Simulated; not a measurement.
**What a change does: band-structure calculation on CdSnAs2**

System: CdSnAs2 (R3m, 4 atoms in the cell).
Method of run A: DFT, r2SCAN, plane waves, PAW, no spin polarisation.

The structure was built on a prototype by a generator; it need not be a known phase. The geometry comes from this level: r2SCAN. Text and figures count atoms from 1; the logs count them from 0 in places.

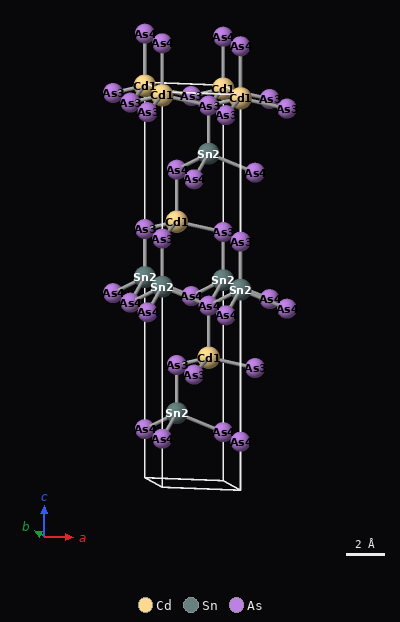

**Figure 1.** The structure (ball-and-stick view of the cell 3 times as large as that of the calculation, set on its symmetry axes, seen slightly off an axis; bonded neighbours outside the cell are drawn too; atoms are numbered from 1 in the order of the input). An atom can appear more than once, as a periodic image. Near neighbours in the periodic cell (some may lie outside the picture): Cd has 4 As at 2.58 to 2.77 Å; Sn has 4 As at 2.56 to 2.73 Å; As has 3 Cd at 2.58 Å and 1 Sn at 2.56 Å; As has 1 Cd at 2.77 Å and 3 Sn at 2.73 Å.

**The input, run A**
```yaml
crystal:
  lattice:
    - [2.1721968693, 1.2541184472, 7.0124900839]
    - [-2.1721968693, 1.2541184472, 7.0124900839]
    - [0.0, -2.5082368945, 7.0124900839]
  atoms:
    - { symbol: Cd, position: [1.0087300944, 0.0087300944, 0.0087300944] }
    - { symbol: Sn, position: [0.4927408475, 0.4927408475, 0.4927408475] }
    - { symbol: As, position: [0.3712437284, 0.3712437284, 0.3712437284] }
    - { symbol: As, position: [0.8772853297, 0.8772853297, 0.8772853297] }
kpoints:
  mp_grid: { grid: [8, 8, 8] }
  band_path:
    path:
      - [0.0, 0.0, 0.0]
      - [-0.5, -0.5, -0.5]
      - [-0.5, -0.1879893243, -0.8120106757]
      - [-0.1879893243, 0.1879893243, -0.5]
      - [0.0, 0.0, -0.5]
      - [0.0, 0.3439946621, -0.3439946621]
      - [-0.3439946621, 0.0, -0.6560053379]
      - [-0.5, 0.0, -0.5]
    npoints: 1
hamiltonian:
  xc: r2scan
scf:
  occupations: { method: fermi_dirac, width: 0.02 }
  n_extra_bands: 5
output:
  forces: true
  stress: true
  eigenvalues: true
```

Command:
```bash
dft run input.yaml --threads 2 --pin off --max-ram 2211MiB --backend cpu --events-out ev --progress --plain --runs-dir out
```

Hardware: 2 threads of AMD EPYC (Zen 3), 192 GiB of memory available, shared host.

**Output, shortened to warnings, some set-up lines, iterations and results (run A)**
```
Basis set: ecut = 500 eV, 2923 PW (Γ), FFT grids on a1−a3, a2−a3, a3, exchange–correlation on 128×128×240 points (64 copies of the dense FFT grid, shifted against one another)
Symmetry: 6 space group operations
k-points: 65 of 512 (time reversal used)
Initial density: superposition of atomic densities (neutral atoms: chi_scale 0, normalization atom), corrected by the library's trained network
[...]
SCF iter   1: F=—  HF=-24036.523674 eV  |F-HF|=—  |Δ(HF+E_count)|=         —  Δρ=5.75e-3  dr2=9.15e-2  dr2_τ=1.52e-2  ethr=1.77e-3  ⟨swp⟩=6.5  Hψ=9387  notcnv=0
SCF iter   2: F=—  HF=-24036.517377 eV  |F-HF|=—  |Δ(HF+E_count)|=   6.30e-3  Δρ=3.00e-3  dr2=1.95e-2  dr2_τ=3.91e-4  ethr=1.43e-4  ⟨swp⟩=3.2  Hψ=4405  notcnv=0  defer=52
SCF iter   3: F=—  HF=-24036.514118 eV  |F-HF|=—  |Δ(HF+E_count)|=   3.26e-3  Δρ=9.29e-4  dr2=1.25e-3  dr2_τ=2.78e-5  ethr=3.04e-5  ⟨swp⟩=3.0  Hψ=4120  notcnv=0  defer=52
SCF iter   4: F=—  HF=-24036.514056 eV  |F-HF|=—  |Δ(HF+E_count)|=   6.18e-5  Δρ=3.90e-4  dr2=2.67e-4  dr2_τ=2.91e-6  ethr=1.95e-6  ⟨swp⟩=2.0  Hψ=4073  notcnv=0  defer=52
SCF iter   5: F=—  HF=-24036.514120 eV  |F-HF|=—  |Δ(HF+E_count)|=   6.36e-5  Δρ=1.33e-4  dr2=6.40e-5  dr2_τ=1.11e-6  ethr=4.17e-7  ⟨swp⟩=2.0  Hψ=3181  notcnv=0  defer=52
SCF iter   6: F=—  HF=-24036.514116 eV  |F-HF|=—  |Δ(HF+E_count)|=   3.35e-6  Δρ=5.04e-5  dr2=4.13e-6  dr2_τ=1.01e-7  ethr=1.00e-7  ⟨swp⟩=2.0  Hψ=3105  notcnv=0  defer=52
SCF iter   7: F=—  HF=-24036.514118 eV  |F-HF|=—  |Δ(HF+E_count)|=   1.27e-6  Δρ=2.06e-5  dr2=7.25e-7  dr2_τ=1.70e-8  ethr=6.45e-9  ⟨swp⟩=2.0  Hψ=4179  notcnv=0  defer=52
SCF iter   8: F=—  HF=-24036.514117 eV  |F-HF|=—  |Δ(HF+E_count)|=   1.90e-7  Δρ=8.10e-6  dr2=1.20e-7  dr2_τ=1.32e-9  ethr=1.13e-9  ⟨swp⟩=2.0  Hψ=4144  notcnv=0  defer=52
SCF iter   9: F=-24036.514117 eV  HF=-24036.514117 eV  |F-HF|=4.63e-8  |Δ(HF+E_count)|=   4.01e-8  Δρ=3.66e-6  dr2=5.60e-8  dr2_τ=4.03e-10  ethr=1.56e-10  ⟨swp⟩=9.2  Hψ=9262  …
SCF 1 converged in 9 iterations: F = -24036.514117 eV  dr2 = 5.60e-8
NSCF: frozen V_eff on 8 k-points
SCF converged after 9 iterations
Free energy (F): -24036.514117 eV
Harris-Foulkes:  -24036.514117 eV  (|F-HF|=4.63e-8)
Internal energy: -24036.512965 eV  (E = F + TS)
E sigma→0 (E₀):  -24036.513541 eV
Entropy (-TS):   -0.001152 eV (-0.288 meV/atom)
Fermi energy:    8.129541 eV
--- Per-component energies (eV) ---
  E_band       = -1205.655969
  E_kinetic    = 896.815298
  E_local      = -9062.893195  (includes V_loc(G=0)·N_el)
  E_nonlocal   = -1338.949345
  E_hartree    = 4635.476801
  E_xc         = -690.253423
  E_vxc        = -517.989358  (∫ρ·V_xc dr)
  E_paw        = -11961.856162  (= ΣΔE_a)
  E_vpaw       = -486.517127  (= ΣTr[D̂ρ^β])
  E_aug_tail   = -0.000007  (compensation charges beyond the density's cutoff)
  E_vtau       = 32.934647  (kinetic-family band-sum trace: ∫τ·v_τ [+ j·A + Jᵃ·Aᵃ] dr)
  E_ewald      = -6512.108667
  E_core_change = -2.744266  (= ΣΔE_core)
  E_smearing   = -0.001152  (= −TS)
  E_closure    = -0.000000  (closes the sum)
  Σ components = -24036.514117   (vs F -24036.514117, Δ=0.00e0)
--- Forces (eV/Å), atoms counted from 1 ---
  atom   1  Cd    -0.00000000    -0.00000000     0.00452300
  atom   2  Sn     0.00000000     0.00000000    -0.06471077
  atom   3  As     0.00000000    -0.00000000     0.00117307
  atom   4  As    -0.00000000    -0.00000000     0.05899483
  max |Σ_I F_I| component: 1.99e-5 eV/Å
--- Stress (GPa, compression-positive) ---
       -0.032915       0.000000       0.000000
        0.000000      -0.032915      -0.000000
        0.000000      -0.000000       0.000751
  P = ⅓ Tr σ = -0.0217 GPa (-0.217 kbar)
```

The input of run B differs as follows (lines with − go, lines with + come):
```diff
-  xc: r2scan
+  xc: lda
```

Predict how the results change.

The total energies belong to different methods, so their difference says nothing on which is more stable or more accurate. The pressure goes from −0.02 to −2.39 GPa. The largest force goes from 0.065 to 0.196 eV/Å. The functional changes from r2SCAN to LDA. The SCF takes 7 iterations against 9. The default cutoff goes from 500 to 420 eV with the change. The plane waves at Γ go from 2923 to 2255.

**Output, shortened to warnings, some set-up lines, iterations and results (run B)**
```
Basis set: ecut = 420 eV, 2255 PW (Γ), FFT grids on a1−a3, a2−a3, a3
Symmetry: 6 space group operations
k-points: 65 of 512 (time reversal used)
Initial density: superposition of atomic densities (neutral atoms: chi_scale 0, normalization atom), corrected by the library's trained network
[...]
SCF iter   1: F=—  HF=-23544.824905 eV  |F-HF|=—  |Δ(HF+E_count)|=         —  Δρ=6.31e-3  dr2=4.04e-2  ethr=1.77e-3  ⟨swp⟩=6.7  Hψ=9190  notcnv=0
SCF iter   2: F=—  HF=-23544.820936 eV  |F-HF|=—  |Δ(HF+E_count)|=   3.97e-3  Δρ=4.89e-3  dr2=2.03e-2  ethr=6.32e-5  ⟨swp⟩=3.0  Hψ=5559  notcnv=0  defer=43
SCF iter   3: F=—  HF=-23544.812195 eV  |F-HF|=—  |Δ(HF+E_count)|=   8.74e-3  Δρ=9.84e-4  dr2=9.93e-4  ethr=3.18e-5  ⟨swp⟩=2.9  Hψ=4901  notcnv=0  defer=43
SCF iter   4: F=—  HF=-23544.811865 eV  |F-HF|=—  |Δ(HF+E_count)|=   3.30e-4  Δρ=1.38e-4  dr2=2.27e-5  ethr=1.55e-6  ⟨swp⟩=2.0  Hψ=4394  notcnv=0  defer=43
SCF iter   5: F=—  HF=-23544.811886 eV  |F-HF|=—  |Δ(HF+E_count)|=   2.10e-5  Δρ=3.80e-5  dr2=6.21e-6  ethr=3.55e-8  ⟨swp⟩=2.0  Hψ=4188  notcnv=0  defer=43
SCF iter   6: F=—  HF=-23544.811885 eV  |F-HF|=—  |Δ(HF+E_count)|=   1.39e-6  Δρ=1.27e-5  dr2=3.61e-7  ethr=9.71e-9  ⟨swp⟩=2.0  Hψ=3078  notcnv=0  defer=43
SCF iter   7: F=-23544.811885 eV  HF=-23544.811885 eV  |F-HF|=2.19e-9  |Δ(HF+E_count)|=   5.79e-8  Δρ=3.57e-6  dr2=1.00e-8  ethr=1.56e-10  ⟨swp⟩=8.2  Hψ=10208  notcnv=0
SCF 1 converged in 7 iterations: F = -23544.811885 eV  dr2 = 1.00e-8
NSCF: frozen V_eff on 8 k-points
SCF converged after 7 iterations
Free energy (F): -23544.811885 eV
Harris-Foulkes:  -23544.811885 eV  (|F-HF|=2.19e-9)
Internal energy: -23544.810774 eV  (E = F + TS)
E sigma→0 (E₀):  -23544.811329 eV
Entropy (-TS):   -0.001111 eV (-0.278 meV/atom)
Fermi energy:    7.884688 eV
--- Per-component energies (eV) ---
  E_band       = -1172.363554
  E_kinetic    = 899.021441
  E_local      = -9082.879853  (includes V_loc(G=0)·N_el)
  E_nonlocal   = -1318.443863
  E_hartree    = 4625.433635
  E_xc         = -711.123298
  E_vxc        = -477.558799  (∫ρ·V_xc dr)
  E_paw        = -11450.052124  (= ΣΔE_a)
  E_vpaw       = -443.371102  (= ΣTr[D̂ρ^β])
  E_aug_tail   = 0.000028  (compensation charges beyond the density's cutoff)
  E_ewald      = -6512.108667
  E_core_change = 5.341927  (= ΣΔE_core)
  E_smearing   = -0.001111  (= −TS)
  E_closure    = -0.000000  (closes the sum)
  Σ components = -23544.811885   (vs F -23544.811885, Δ=0.00e0)
--- Forces (eV/Å), atoms counted from 1 ---
  atom   1  Cd    -0.00000000     0.00000000    -0.04840038
  atom   2  Sn     0.00000000    -0.00000000     0.08843358
  atom   3  As     0.00000000     0.00000000    -0.19631682
  atom   4  As     0.00000000    -0.00000000     0.15626531
  max |Σ_I F_I| component: 1.83e-5 eV/Å
--- Stress (GPa, compression-positive) ---
       -2.547170       0.000000       0.000000
        0.000000      -2.547170      -0.000000
        0.000000      -0.000000      -2.084665
  P = ⅓ Tr σ = -2.3930 GPa (-23.930 kbar)
```

**The two runs side by side**

| quantity | run A | run B |
| --- | --- | --- |
| outcome | converged | converged |
| free energy per atom (eV) | −6009.1285 | −5886.2030 |
| gap on the mesh (eV) | 0.00 | 0.00 |
| pressure (GPa) | −0.02 | −2.39 |
| largest force (eV/Å) | 0.065 | 0.196 |
| SCF iterations | 9 | 7 |
| irreducible k-points | 65 | 65 |
| plane waves at Γ | 2923 | 2255 |
| wall time (shared host) | 39 s | 38 s |
